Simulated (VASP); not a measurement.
# RbMgF3 (001), MgF2 faces, 2 units: relaxation and electronic structure, part 3 of 3

Aim: model RbMgF3 (001), MgF2 faces, 2 units by a slab and find how far its highest filled level lies below the vacuum.

VASP 6.6.1; PBE; plane waves and PAW (Mg, F, Rb_pv).

So far. Step 2 (Relaxing the slab): The run ended after 20 ionic steps, 0.199 eV below its first step, once the forces on the free atoms met EDIFFG = -0.03. Step 3 (Vacuum level and density of states): The vacuum level lies 7.49 eV above the highest filled level at the upper face; both faces agree, as the slab has next to no dipole.

### 4. The slab in a field, field -0.1

A field across the slab, with the atoms held, gives the electronic response: the dipole changes linearly with the field, and the energy has a linear term from the slab's own dipole and a quadratic one from its polarisability.

Input file INCAR:

```
SYSTEM = Rb2Mg3F8
PREC = Normal
ENCUT = 400
EDIFF = 1E-06
NELM = 120
ISMEAR = 0
SIGMA = 0.05
LREAL = Auto
ALGO = Fast
GGA = PE
NBANDS = 51
LORBIT = 11
LWAVE = .FALSE.
LCHARG = .FALSE.
KPAR = 4
LASPH = .TRUE.
IDIPOL = 3
LDIPOL = .TRUE.
DIPOL = 0.5 0.5 0.5
EFIELD = -0.1
LVHAR = .TRUE.
```

Input file POSCAR:

```
Rb2Mg3F8
1.0
    4.0600000000      0.0000000000      0.0000000000
    0.0000000000      4.0600000000      0.0000000000
    0.0000000000      0.0000000000     26.1200000000
Mg F Rb
3 8 2
Direct
    0.5000000000      0.5000000000      0.3427794399
    0.5000000000      0.5000000000      0.5000000000
    0.5000000000      0.5000000000      0.6572205601
    0.0000000000      0.5000000000      0.3370480313
    0.5000000000      0.0000000000      0.3370480313
    0.5000000000      0.5000000000      0.4201960781
    0.0000000000      0.5000000000      0.5000000000
    0.5000000000      0.0000000000      0.5000000000
    0.5000000000      0.5000000000      0.5798039219
    0.0000000000      0.5000000000      0.6629519687
    0.5000000000      0.0000000000      0.6629519687
    0.0000000000      0.0000000000      0.4177594627
    0.0000000000      0.0000000000      0.5822405373
```

Input file KPOINTS:

```
Automatic mesh
0
Gamma
6 6 1
0 0 0
```

Potentials, in the order of the species: Mg, F and Rb_pv (PBE family, release 64).

Run with:

```sh
mpirun -np 4 vasp_std
```

The log of the run:

```text
[... set-up lines as in an earlier step ...]
 entering main loop
       N       E                     dE             d eps       ncg     rms          rms(c)
DAV:   1     0.695865902815E+03    0.69587E+03   -0.29816E+04  1084   0.101E+03
DAV:   2     0.203583667783E+02   -0.67551E+03   -0.65485E+03  1334   0.307E+02
DAV:   3    -0.681618729370E+02   -0.88520E+02   -0.88163E+02  1210   0.117E+02
DAV:   4    -0.696351181609E+02   -0.14732E+01   -0.14718E+01  1272   0.177E+01
DAV:   5    -0.696517491397E+02   -0.16631E-01   -0.16626E-01  1296   0.178E+00    0.148E+01
RMM:   6    -0.631198332960E+02    0.65319E+01   -0.23332E+01  1242   0.187E+01    0.638E+00
RMM:   7    -0.630531434702E+02    0.66690E-01   -0.19322E+00  1272   0.436E+00    0.488E+00
RMM:   8    -0.629174105274E+02    0.13573E+00   -0.52371E-01  1259   0.406E+00    0.111E+00
RMM:   9    -0.628934355534E+02    0.23975E-01   -0.11734E-01  1275   0.120E+00    0.311E-01
RMM:  10    -0.628848208030E+02    0.86148E-02   -0.38926E-02  1267   0.684E-01    0.278E-01
RMM:  11    -0.628786780309E+02    0.61428E-02   -0.11092E-02  1272   0.344E-01    0.943E-02
RMM:  12    -0.628800358590E+02   -0.13578E-02   -0.61791E-03  1280   0.261E-01    0.782E-02
RMM:  13    -0.628807147170E+02   -0.67886E-03   -0.30855E-03  1280   0.161E-01    0.247E-02
RMM:  14    -0.628816151715E+02   -0.90045E-03   -0.50916E-04  1277   0.738E-02    0.214E-02
RMM:  15    -0.628822920540E+02   -0.67688E-03   -0.33635E-04  1277   0.627E-02    0.277E-02
RMM:  16    -0.628826909208E+02   -0.39887E-03   -0.26795E-04  1281   0.607E-02    0.212E-02
RMM:  17    -0.628827615560E+02   -0.70635E-04   -0.37135E-05  1271   0.221E-02    0.680E-03
RMM:  18    -0.628827989356E+02   -0.37380E-04   -0.26404E-05  1220   0.198E-02    0.641E-03
RMM:  19    -0.628828304985E+02   -0.31563E-04   -0.64285E-06  1142   0.962E-03    0.927E-04
RMM:  20    -0.628828527161E+02   -0.22218E-04   -0.16805E-06   940   0.406E-03    0.131E-03
RMM:  21    -0.628828775189E+02   -0.24803E-04   -0.11408E-06   922   0.309E-03    0.608E-04
RMM:  22    -0.628828823525E+02   -0.48337E-05   -0.21974E-07   835   0.166E-03    0.233E-04
RMM:  23    -0.628828839038E+02   -0.15513E-05   -0.56934E-08   640   0.995E-04    0.176E-04
RMM:  24    -0.628828840361E+02   -0.13225E-06   -0.61970E-09   530   0.759E-04
   1 F= -.62882884E+02 E0= -.62882884E+02  d E =-.143656E-20
```

Wall time 22 s (4 MPI ranks of Intel Xeon 6975P-C (Granite Rapids), shared host); peak memory 1.1 GiB.

Parts of OUTCAR (step 4):

```text
The static configuration has the point symmetry D_4h.

 Found     10 irreducible k-points:

   NELECT =      76.0000    total number of electrons

 dipolmoment           0.000000      0.000000     -0.054279 electrons x Angstroem

 E-fermi :  -4.9036

 k-point     1 :       0.0000    0.0000    0.0000
  band No.  band energies     occupation
    ...
     34      -6.0728      2.00000
     35      -6.0728      2.00000
     36      -5.9707      2.00000
     37      -5.6930      2.00000
     38      -5.6930      2.00000
     39       0.3056      0.00000
     40       0.8448      0.00000
     41       1.5208      0.00000
     42       2.0002      0.00000
     43       2.5967      0.00000
    ...

 k-point     2 :       0.1667    0.0000    0.0000
  band No.  band energies     occupation
    ...
     34      -6.1704      2.00000
     35      -6.1485      2.00000
     36      -5.9813      2.00000
     37      -5.8011      2.00000
     38      -5.7696      2.00000
     39       0.6336      0.00000
     40       1.1924      0.00000
     41       1.8080      0.00000
     42       2.3153      0.00000
     43       2.8853      0.00000
    ...

  Total      -10.6950173    -10.6950173     -9.0279453      0.0000000      0.0000000      0.0000000
  in kB      -39.7985120    -39.7985120    -33.5949702      0.0000000      0.0000000      0.0000000
  external PRESSURE =     -37.7306647 kB  Pullay stress =       0.0000000 kB

 POSITION                                       TOTAL-FORCE (eV/Angst)
 -----------------------------------------------------------------------------------
      2.03000      2.03000      8.95340         0.000000     -0.000000      0.093583
      2.03000      2.03000     13.06000         0.000000     -0.000000      0.095578
      2.03000      2.03000     17.16660         0.000000     -0.000000      0.092837
      0.00000      2.03000      8.80369         0.000000     -0.000000     -0.045859
      2.03000      0.00000      8.80369         0.000000     -0.000000     -0.045859
      2.03000      2.03000     10.97552         0.000000     -0.000000     -0.053023
      0.00000      2.03000     13.06000         0.000000     -0.000000     -0.047358
      2.03000      0.00000     13.06000         0.000000     -0.000000     -0.047358
      2.03000      2.03000     15.14448        -0.000000     -0.000000     -0.060232
      0.00000      2.03000     17.31631         0.000000      0.000000     -0.048252
      2.03000      0.00000     17.31631         0.000000     -0.000000     -0.048252
      0.00000      0.00000     10.91188         0.000000     -0.000000      0.035428
      0.00000      0.00000     15.20812         0.000000     -0.000000      0.078767
 -----------------------------------------------------------------------------------
    total drift:                               -0.000000     -0.000000      0.000413

  FREE ENERGIE OF THE ION-ELECTRON SYSTEM (eV)
  ---------------------------------------------------
  free  energy   TOTEN  =       -62.8828840361 eV

  energy  without entropy=      -62.8828840361  energy(sigma->0) =      -62.88288404

 vacuum level on the upper side and lower side of the slab         3.047         1.112

 total charge
# of ion       s       p       d       tot
------------------------------------------
    1        0.111   0.127   0.058   0.295
    2        0.113   0.136   0.064   0.314
    3        0.111   0.126   0.058   0.295
    4        1.764   4.403   0.000   6.167
    5        1.764   4.403   0.000   6.167
    6        1.766   4.416   0.000   6.181
    7        1.765   4.417   0.000   6.182
    8        1.765   4.417   0.000   6.182
    9        1.766   4.416   0.000   6.181
   10        1.764   4.403   0.000   6.167
   11        1.764   4.403   0.000   6.167
   12        0.061   6.067   0.094   6.222
   13        0.061   6.067   0.095   6.223
--------------------------------------------------
tot         14.575  47.800   0.369  62.744

[... 8 parts as in an earlier step ...]

[... 5 further parts left out ...]
```

Numbers from this step:

| Item | Value |
| --- | --- |
| electronic cycles | 24 |
| free energy (TOTEN) | -62.8829 eV |
| Fermi energy | -4.904 eV |
| dipole moment | 0, 0, -0.05428 e·Å |
| gap on the k-mesh | 5.529 eV |
| least direct gap on the k-mesh | 5.999 eV |

The planar average of the electrostatic potential oscillates, so the rows of the table below give means over windows of 2 Å about each position, cut where the curve ends. Its maxima inside the range that stand out by 2 % of the span (Å: eV): 6.8: 6.63, 10.3: 4.65, 11.7: 4.85, 14.4: 4.98, 15.8: 4.89, 25.7: 7.95. Its minima: 0.4: 6.02, 8.9: -4.90, 11.0: 1.85, 13.1: -5.30, 15.1: 2.04, 17.2: -4.52.

Zero at the Fermi level. Table of planar average of the electrostatic potential by height; means over each step:

```tsv
height (Å)	planar average of the electrostatic potential (eV)
0	6.18
2	6.17
4	6.37
6	6.57
8	2.79
10	2.38
12	2.16
14	1.83
16	2.97
18	2.63
20	7.37
22	7.58
24	7.78
26	7.86
```

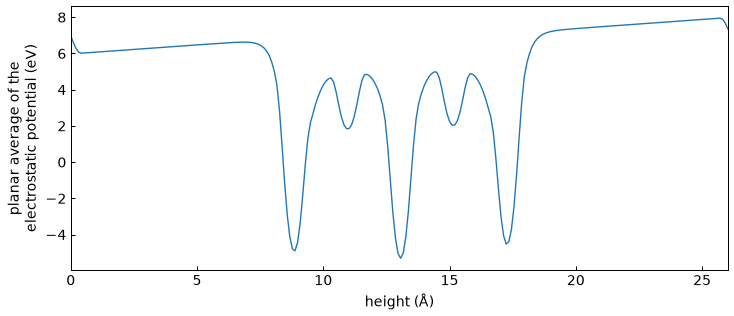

Planar average of the electrostatic potential against height.

Force by atom:

```tsv
atom	x (eV/Å)	y (eV/Å)	z (eV/Å)	size
Mg1	0.0000	0.0000	0.0936	0.0936
Mg2	0.0000	0.0000	0.0956	0.0956
Mg3	0.0000	0.0000	0.0928	0.0928
F4	0.0000	0.0000	-0.0459	0.0459
F5	0.0000	0.0000	-0.0459	0.0459
F6	0.0000	0.0000	-0.0530	0.0530
F7	0.0000	0.0000	-0.0474	0.0474
F8	0.0000	0.0000	-0.0474	0.0474
F9	0.0000	0.0000	-0.0602	0.0602
F10	0.0000	0.0000	-0.0483	0.0483
F11	0.0000	0.0000	-0.0483	0.0483
Rb12	0.0000	0.0000	0.0354	0.0354
Rb13	0.0000	0.0000	0.0788	0.0788
```

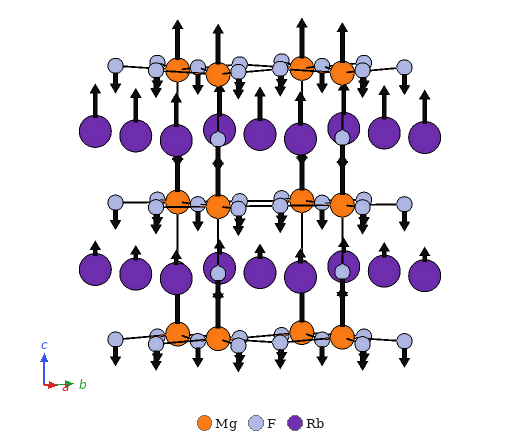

Force as arrows, the longest 0.0956 eV/Å. 2×2×1 cells are drawn. Some periodic images of atoms are drawn too.

VASP counts the dipole in electrons times Å, so a positive number points the physical dipole along −c. A positive EFIELD is likewise a physical field along −c.

Energy at zero smearing: -62.88288 eV.

### 5. The slab in a field, field 0.1

Changes to INCAR since step 4:

```diff
@@ -19,3 +19,3 @@
 DIPOL = 0.5 0.5 0.5
-EFIELD = -0.1
+EFIELD = 0.1
 LVHAR = .TRUE.
```

POSCAR is that of step 4.

KPOINTS is that of step 4.

Run with:

```sh
mpirun -np 4 vasp_std
```

The log of the run:

```text
[... set-up lines as in an earlier step ...]
 entering main loop
       N       E                     dE             d eps       ncg     rms          rms(c)
DAV:   1     0.683092321026E+03    0.68309E+03   -0.29961E+04  1092   0.101E+03
DAV:   2     0.165451366274E+02   -0.66655E+03   -0.64511E+03  1352   0.305E+02
DAV:   3    -0.682377993747E+02   -0.84783E+02   -0.84425E+02  1205   0.114E+02
DAV:   4    -0.696362273414E+02   -0.13984E+01   -0.13969E+01  1280   0.172E+01
DAV:   5    -0.696517464591E+02   -0.15519E-01   -0.15516E-01  1264   0.173E+00    0.148E+01
RMM:   6    -0.631203008117E+02    0.65314E+01   -0.23342E+01  1239   0.187E+01    0.639E+00
RMM:   7    -0.630530875335E+02    0.67213E-01   -0.19249E+00  1273   0.436E+00    0.488E+00
RMM:   8    -0.629169860359E+02    0.13610E+00   -0.52328E-01  1256   0.406E+00    0.110E+00
RMM:   9    -0.628933766944E+02    0.23609E-01   -0.11765E-01  1275   0.120E+00    0.309E-01
RMM:  10    -0.628845627356E+02    0.88140E-02   -0.38490E-02  1263   0.678E-01    0.275E-01
RMM:  11    -0.628786637558E+02    0.58990E-02   -0.10926E-02  1273   0.338E-01    0.955E-02
RMM:  12    -0.628801117366E+02   -0.14480E-02   -0.64059E-03  1280   0.268E-01    0.837E-02
RMM:  13    -0.628807167167E+02   -0.60498E-03   -0.31065E-03  1280   0.165E-01    0.249E-02
RMM:  14    -0.628816259650E+02   -0.90925E-03   -0.50601E-04  1277   0.742E-02    0.212E-02
RMM:  15    -0.628822937051E+02   -0.66774E-03   -0.33995E-04  1277   0.634E-02    0.288E-02
RMM:  16    -0.628826907456E+02   -0.39704E-03   -0.27922E-04  1280   0.624E-02    0.216E-02
RMM:  17    -0.628827638529E+02   -0.73107E-04   -0.38418E-05  1272   0.226E-02    0.683E-03
RMM:  18    -0.628827990626E+02   -0.35210E-04   -0.26265E-05  1220   0.198E-02    0.636E-03
RMM:  19    -0.628828319016E+02   -0.32839E-04   -0.59345E-06  1130   0.917E-03    0.908E-04
RMM:  20    -0.628828528337E+02   -0.20932E-04   -0.18174E-06   941   0.440E-03    0.151E-03
RMM:  21    -0.628828777411E+02   -0.24907E-04   -0.12241E-06   926   0.332E-03    0.530E-04
RMM:  22    -0.628828823915E+02   -0.46504E-05   -0.21458E-07   831   0.163E-03    0.242E-04
RMM:  23    -0.628828839033E+02   -0.15118E-05   -0.52786E-08   633   0.976E-04    0.164E-04
RMM:  24    -0.628828840386E+02   -0.13531E-06   -0.56658E-09   531   0.772E-04
   1 F= -.62882884E+02 E0= -.62882884E+02  d E =-.144850E-20
```

The job ended after 24 s (4 MPI ranks; peak memory 1.1 GiB; 93 s of CPU time).

Parts of OUTCAR (step 5):

```text
   NELECT =      76.0000    total number of electrons

 dipolmoment           0.000000      0.000000      0.054278 electrons x Angstroem

 E-fermi :  -4.9037

 k-point     2 :       0.1667    0.0000    0.0000
  band No.  band energies     occupation
    ...
     34      -6.1704      2.00000
     35      -6.1485      2.00000
     36      -5.9813      2.00000
     37      -5.8011      2.00000
     38      -5.7696      2.00000
     39       0.6336      0.00000
     40       1.1924      0.00000
     41       1.8080      0.00000
     42       2.3153      0.00000
     43       2.8852      0.00000
    ...

  Total      -10.6950487    -10.6950487     -9.0279730      0.0000000      0.0000000      0.0000000
  in kB      -39.7986286    -39.7986286    -33.5950734      0.0000000      0.0000000      0.0000000
  external PRESSURE =     -37.7307769 kB  Pullay stress =       0.0000000 kB

 POSITION                                       TOTAL-FORCE (eV/Angst)
 -----------------------------------------------------------------------------------
      2.03000      2.03000      8.95340        -0.000000     -0.000000     -0.092836
      2.03000      2.03000     13.06000        -0.000000      0.000000     -0.095577
      2.03000      2.03000     17.16660        -0.000000     -0.000000     -0.093583
      0.00000      2.03000      8.80369        -0.000000      0.000000      0.048253
      2.03000      0.00000      8.80369        -0.000000     -0.000000      0.048253
      2.03000      2.03000     10.97552        -0.000000      0.000000      0.060235
      0.00000      2.03000     13.06000        -0.000000     -0.000000      0.047356
      2.03000      0.00000     13.06000        -0.000000      0.000000      0.047356
      2.03000      2.03000     15.14448         0.000000     -0.000000      0.053019
      0.00000      2.03000     17.31631        -0.000000     -0.000000      0.045855
      2.03000      0.00000     17.31631        -0.000000     -0.000000      0.045855
      0.00000      0.00000     10.91188         0.000000     -0.000000     -0.078762
      0.00000      0.00000     15.20812        -0.000000     -0.000000     -0.035425
 -----------------------------------------------------------------------------------
    total drift:                               -0.000000     -0.000000     -0.000426

  FREE ENERGIE OF THE ION-ELECTRON SYSTEM (eV)
  ---------------------------------------------------
  free  energy   TOTEN  =       -62.8828840386 eV

  energy  without entropy=      -62.8828840386  energy(sigma->0) =      -62.88288404

 vacuum level on the upper side and lower side of the slab         1.112         3.047

[... 9 parts as in an earlier step ...]

[... 8 further parts left out ...]
```

This step gave:

| Property | Result |
| --- | --- |
| dipole moment | 0, 0, 0.05428 e·Å |

The planar average of the electrostatic potential oscillates, so the rows of the table below give means over windows of 2.5 Å about each position, cut where the curve ends. Its maxima inside the range that stand out by 2 % of the span (Å: eV): 0.4: 7.95, 10.3: 4.89, 11.7: 4.98, 14.4: 4.85, 15.8: 4.65, 19.3: 6.63. Its minima: 8.9: -4.52, 11.0: 2.04, 13.1: -5.30, 15.1: 1.85, 17.2: -4.90, 25.7: 6.02.

Zero at the Fermi level. Table of planar average of the electrostatic potential by height; means over each step:

```tsv
height (Å)	planar average of the electrostatic potential (eV)
0.0	7.81
2.5	7.74
5.0	7.49
7.5	5.23
10.0	1.93
12.5	0.982
15.0	3.68
17.5	1.54
20.0	6.56
22.5	6.34
25.0	6.13
```

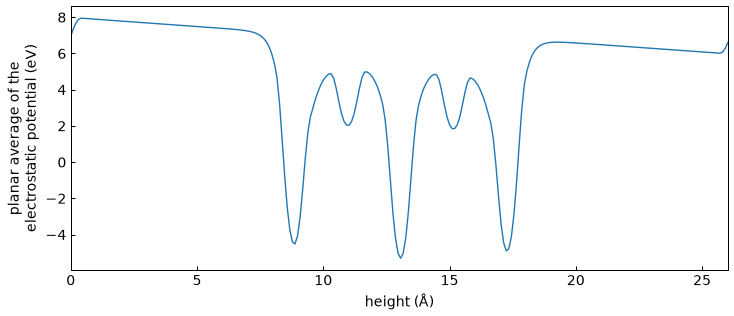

Planar average of the electrostatic potential, plotted against height.

Force by atom:

```tsv
atom	x (eV/Å)	y (eV/Å)	z (eV/Å)	size
Mg1	0.0000	0.0000	-0.0928	0.0928
Mg2	0.0000	0.0000	-0.0956	0.0956
Mg3	0.0000	0.0000	-0.0936	0.0936
F4	0.0000	0.0000	0.0483	0.0483
F5	0.0000	0.0000	0.0483	0.0483
F6	0.0000	0.0000	0.0602	0.0602
F7	0.0000	0.0000	0.0474	0.0474
F8	0.0000	0.0000	0.0474	0.0474
F9	0.0000	0.0000	0.0530	0.0530
F10	0.0000	0.0000	0.0459	0.0459
F11	0.0000	0.0000	0.0459	0.0459
Rb12	0.0000	0.0000	-0.0788	0.0788
Rb13	0.0000	0.0000	-0.0354	0.0354
```

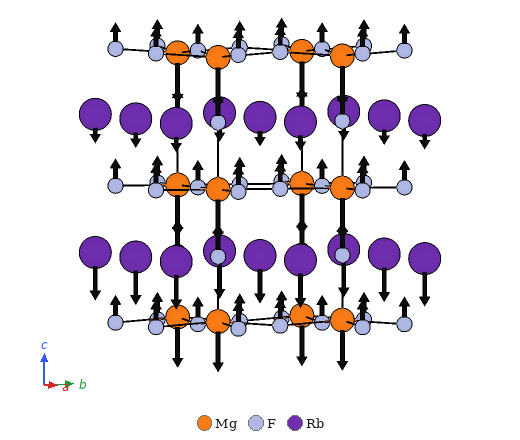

Force as arrows, the longest 0.0956 eV/Å. 2×2×1 cells are drawn. Some periodic images of atoms are drawn too.

Energy at zero smearing: -62.88288 eV.

### 6. Derived quantities

This step: slab, PBE; plane waves and PAW (VASP 6.6.1).

This step runs nothing: it gathers the runs above.

Numbers from this step:

```yaml
polarisability_per_area_of_the_slab_or_monolayer: 0.4742 Å
ionisation_potential_at_the_upper_face: 7.494 eV
```

VASP counts both for electrons: a positive EFIELD is a field along -c, and a positive dipole, in electrons times A, points along -c. Field, by row:

```tsv
EFIELD (eV/Å)	dipole along z (e Å)	energy change (eV)
-0.1	-0.05428	-0.002713
0	0	0
0.1	0.05428	-0.002713
```

The polarisability is the slope of the dipole against the field, as a volume for each unit of area.

### 7. Slab, other settings

This step: PBE; plane waves and PAW (Mg, F, Rb_pv) (VASP 6.6.1).

The run is repeated with some settings moved, to see what they change.

Changes to INCAR since step 5:

```diff
@@ -5,4 +5,4 @@
 NELM = 120
-ISMEAR = 0
-SIGMA = 0.05
+ISMEAR = -1
+SIGMA = 0.1
 LREAL = Auto
@@ -19,3 +19,4 @@
 DIPOL = 0.5 0.5 0.5
-EFIELD = 0.1
 LVHAR = .TRUE.
+LVACPOTAV = .TRUE.
+NELECT = 76.1
```

POSCAR is that of step 5.

Input file KPOINTS:

```
Automatic mesh
0
Monkhorst-Pack
6 6 1
0 0 0
```

Run with:

```sh
mpirun -np 4 vasp_std
```

The log of the run:

```text
[banner, memory and clock lines left out]
running    4 mpi-ranks, on    1 nodes
[...]
|                                                                             |
|     EEEEEEE  RRRRRR   RRRRRR   OOOOOOO  RRRRRR      ###     ###     ###     |
|     E        R     R  R     R  O     O  R     R     ###     ###     ###     |
|     E        R     R  R     R  O     O  R     R     ###     ###     ###     |
|     EEEEE    RRRRRR   RRRRRR   O     O  RRRRRR       #       #       #      |
|     E        R   R    R   R    O     O  R   R                               |
|     E        R    R   R    R   O     O  R    R      ###     ###     ###     |
|     EEEEEEE  R     R  R     R  OOOOOOO  R     R     ###     ###     ###     |
|                                                                             |
|     LDIPOL = .TRUE. must be selected only for cubic supercells, since       |
|     the quadrupole corrections are currently only implemented for this      |
|     specific geometry.                                                      |
|     Please change your box, or set LDIPOL=.FALSE.                           |
|                                                                             |
|       ---->  I REFUSE TO CONTINUE WITH THIS SICK JOB ... BYE!!! <----       |
|                                                                             |

1
1
1
1
```

It took 3.6 s on 4 MPI ranks.

VASP stopped before it finished a first electronic cycle.

VASP's message: “LDIPOL = .TRUE. must be selected only for cubic supercells, since the quadrupole corrections are currently only implemented for this”. No number of this run is used.

Settings moved from the usual: shifted = True, ISMEAR = -1, SIGMA = 0.1 and NELECT = 76.1.

NELECT differs from the neutral count, so the cell is charged against a uniform background: another system, not a numerical setting.

### 8. Outcome

| Item | Value |
| --- | --- |
| ionisation potential of the clean slab | 7.49 eV |
| polarisability per area of the slab or monolayer | 0.474 Å |

What this shows: The ionisation potential is 7.49 eV at both faces. The slab's composition differs from the bulk's (RbMgF3). The atom that ends on top (F) moved outwards by 0.20 Å, counted from the mean of all atoms. Semilocal band edges put the ionisation potential too low and the gap too small. The cell in the plane was kept as given and was not relaxed here. The slab has a gap, so the level below the vacuum is counted from the highest filled level.

[Lines on the potential files, build, host, timing and source positions are cut from VASP's logs without a mark.]

[Logs are printed without paths, hosts, clocks, repeated set-up lines and the standing remarks that a program may print on its own settings, such as how far it seeks lower states.]

[Hosts, paths, dates, database ids (printed as entryN), source tags and the programs' standing remarks are cut or masked in the printed files.]

[Runs that stopped without an error message from VASP are left out.]

[In band tables of VASP the shares of atoms and orbitals are scaled to a sum of 1 inside the atoms' spheres.]
